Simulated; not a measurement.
Consider KMgBr3 (invented, perovskite type), space group Pm-3m.

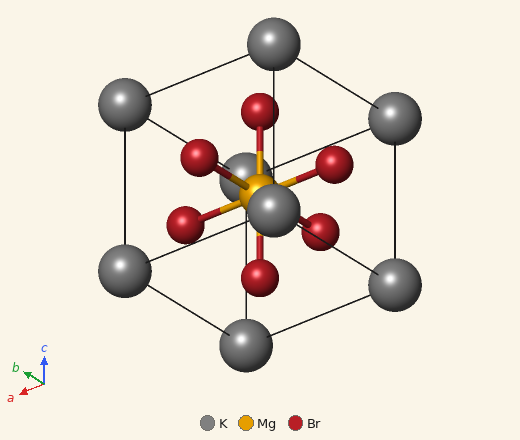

The structure (potassium grey, magnesium orange, bromine red). Some periodic images of atoms are drawn too.

```
K Mg Br
1.0
     5.35425    0.00000    0.00000
     0.00000    5.35425    0.00000
     0.00000    0.00000    5.35425
K Mg Br
1 1 3
Direct
  0.00000 0.00000 0.00000
  0.50000 0.50000 0.50000
  0.50000 0.50000 0.00000
  0.50000 0.00000 0.50000
  0.00000 0.50000 0.50000
```

Level of theory: DFT PBE, scalar-relativistic, plane waves, PAW; PAW set soft_1. Settings: cutoff 420 eV, 4×4×4 k-mesh, Gaussian occupations, smearing width 0.01 eV, band mesh 10×10×10, PAW set soft 1. Semilocal functionals usually give gaps that are too small, and light masses that are too light along with them. Spin–orbit coupling is left out, which can shift and split bands of the heavier elements. The structure was built on a prototype and is not known to exist; its stability against other structures was not tested.

Question: Predict the electronic bands.

The 40 valence electrons fill 20 bands exactly, which allows a gap. The path shows an indirect gap of 2.67 eV (valence top at R, conduction bottom at Γ). The least direct gap is 3.14 eV.

The electronic bands at the labelled points (eV, zero at the Fermi level of the run; v1 is the highest filled band, c1 the lowest empty one):

```csv
point,v4,v3,v2,v1,c1,c2,c3,c4
Γ,-2.10,-1.81,-1.81,-1.81,1.34,2.97,4.84,4.84
X,-2.51,-2.33,-1.95,-1.95,3.54,4.95,4.98,6.20
M,-2.54,-2.54,-2.42,-1.35,5.43,5.44,5.44,5.63
Γ,-2.10,-1.81,-1.81,-1.81,1.34,2.97,4.84,4.84
R,-2.41,-1.34,-1.34,-1.34,4.00,4.32,4.32,4.32
X,-2.51,-2.33,-1.95,-1.95,3.54,4.95,4.98,6.20
jump to R,-2.41,-1.34,-1.34,-1.34,4.00,4.32,4.32,4.32
M,-2.54,-2.54,-2.42,-1.35,5.43,5.44,5.44,5.63
```

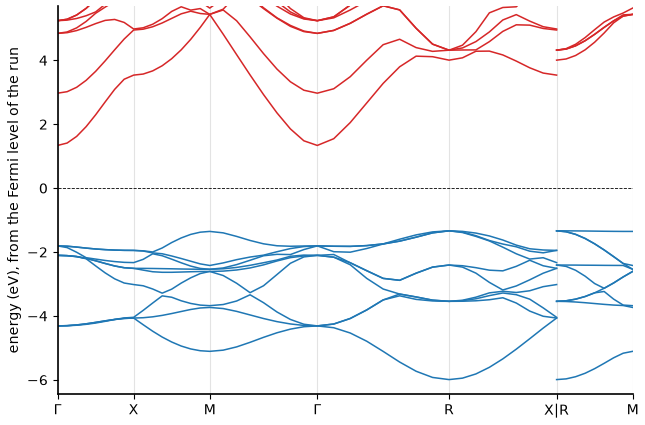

Electronic bands along the path; lines of filled and empty bands in two colours.

Measured cost of this study's runs, whether or not they are used above (PBE, KMgBr3, 5 atoms, k-mesh 4×4×4, cutoff 420 eV), all on 4 threads of Intel Xeon Platinum 8488C (Sapphire Rapids), shared host:

| run | dense mesh | runs | wall time |
| --- | --- | --- | --- |
| SCF | – | 2 | 1.4 to 7.3 s each |
| SCF, dense-mesh levels and bands, from a saved state | 10×10×10 | 1 | 5.5 s |
| SCF and states at listed k-points, from a saved state | – | 1 | 8.9 s |
| SCF and states at listed k-points | – | 6 | 1.6 to 2.2 s each |
| DFPT phonons | – | 1 | 30 s |

Each time is that of one step. Some steps read the files of earlier runs, which need not all be listed here.

[Launcher and loader lines and one remark on files are left out of these logs.]

[Logs are printed without paths, hosts, clocks, repeated set-up lines and the standing remarks that a program may print on its own settings, such as how far it seeks lower states.]

[Hosts, paths, dates, database ids (printed as entryN), source tags and the programs' standing remarks are cut or masked in the printed files.]
